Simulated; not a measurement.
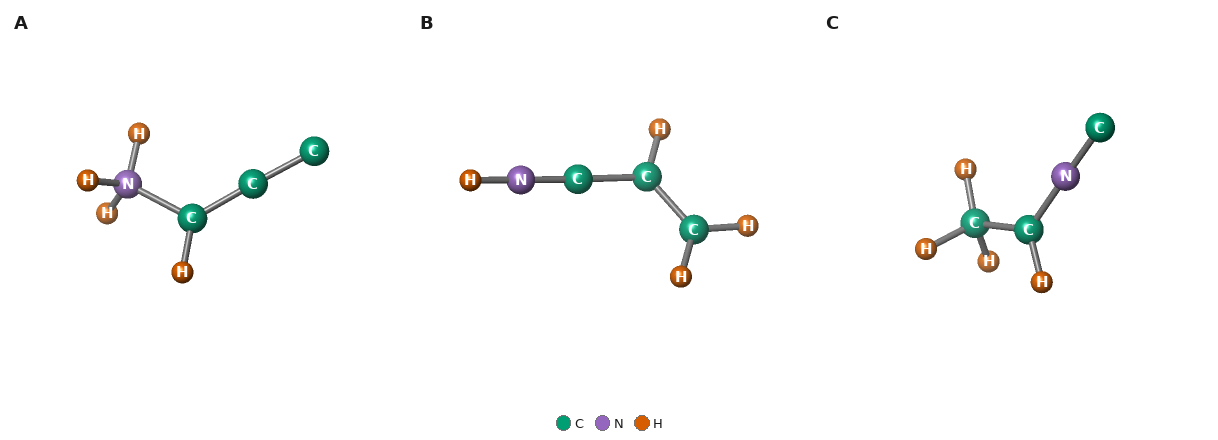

3 stationary structures of one formula. Charge +1, singlet. Geometries: PBE-D4/def2-SVP. Electronic energies: PBE-D4/def2-SVP, without zero-point energy. No frequency run is at hand to confirm each as a minimum. Each is one conformer, not always the lowest.

> Rank them by energy, lowest first.

B is lowest (Cs); C lies 50.4 kcal/mol above it (Cs), A lies 90.2 kcal/mol above it (Cs).

Timing: 3 timed runs behind this (inputs of 8 atoms) needed 7 to 13 s of wall time each, on 2 threads of Arm Neoverse V1. The hosts were shared, and the program was a development build.
